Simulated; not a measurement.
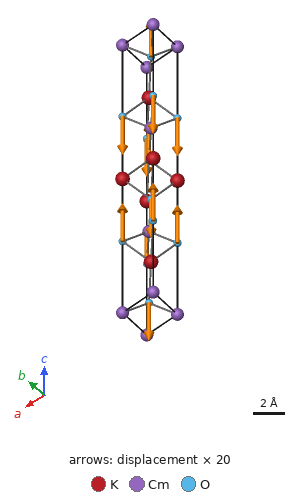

A relaxation of crystalline KCmO2 (built on the NaFeO2 type) (coarse preliminary run). The starting structure is drawn; orange arrows show the displacements (the part carried along by the change of the cell is left out), 20 times their true length.

Style: ball-and-stick. Shown: the conventional cell (3 times the calculation's cell), from a free direction. Lengths and directions refer to the drawn axes.

Theory: DFT PBEsol, scalar-relativistic, plane waves, PAW.

The input:
```yaml
crystal:
  lattice:
    - [1.8296540791, 1.0563512751, 6.6423424992]
    - [-1.8296540791, 1.0563512751, 6.6423424992]
    - [0.0, -2.1127025502, 6.6423424992]
  atoms:
    - { symbol: K, position: [0.5, 0.5, 0.5] }
    - { symbol: Cm, position: [0.0, 0.0, 0.0], spin: 7.1 }
    - { symbol: O, position: [0.2667, 0.2667, 0.2667] }
    - { symbol: O, position: [0.7333, 0.7333, 0.7333] }
basis:
  ecutwfc: 420
  ecutrho_ratio: 4
kpoints:
  mp_grid: { grid: [6, 6, 6] }
hamiltonian:
  xc: pbesol
scf:
  occupations: { method: gaussian, width: 0.05 }
  lower_state_search: "off"
output:
  forces: true
  stress: true
  eigenvalues: true
  populations: true
magnetization:
  spin_polarized: true
relax:
  f_tol: 0.04
  max_steps: 40
  cell: { stress_tol: 0.4, fix: [volume] }
checkpoint:
  read: start.run
  write: ck
  compress: false
  write_wavefunctions: false
  write_every: 100000
```

### What happened in the run?

Over 2 accepted moves (3 points after the start) the energy falls by 46.3 meV per atom. Largest force component: 1.3 eV/Å at the start, 0.0013 eV/Å at the end. The pressure goes from −10.59 to −7.44 GPa. At 1 point the geometry stayed and the basis and grid were re-selected for the new cell (energy shift of less than 0.05 meV per atom at most each time). The largest moves relative to the cell, 0.14 Å, are those of O3 and O4. O3 goes along +c. Cm and K stay in place. The drawn cell changes at constant volume: a = b 3.659 → 3.673 Å (+0.4 %), c 19.927 → 19.774 Å (−0.8 %). Near-neighbour distances that change, for instance: K1–O3 2.905 → 2.999 Å, Cm2–O3 2.495 → 2.425 Å. Among the angles between lasting bonds that change: K1–O4–Cm2 168.8° → 164.0°, O3–Cm2–O3 94.3° → 98.5°, O3–Cm2–O4 85.7° → 81.5°. The space group stays R-3m (No. 166). The run may lie on a higher electronic state than the lowest, so the end point isn't shown to be the ground-state structure.

Cost: the PBEsol fixed-volume relaxation behind this (4 atoms in its input) took 23 s of wall time on 4 threads (processor not recorded). The program was a development build.
